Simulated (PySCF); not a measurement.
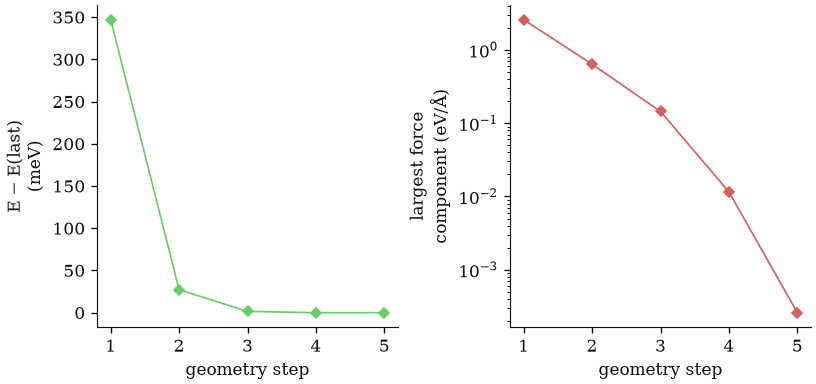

History of a geometry optimisation. The start has point group D∞h, which is kept. A held symmetry can leave a saddle point.

System: GeS2- molecule (charge −1), multiplicity 2.
Method: UKS-based B3LYP, Ge def2-SVPD, S def2-SVPD; non-relativistic Hamiltonian; density fitting (PySCF).

Question: How did the optimisation end?

Answer: The optimisation met its thresholds at geometry 5, counting the start as the first. The energy fell by about 350 meV from the first step to the last. The largest force component goes from about 2.6 eV/Å at the start to 2.6 × 10⁻⁴ eV/Å at the end.

The PySCF run behind this (3 atoms in its input) needed 6.1 s on 4 threads (processor not recorded).
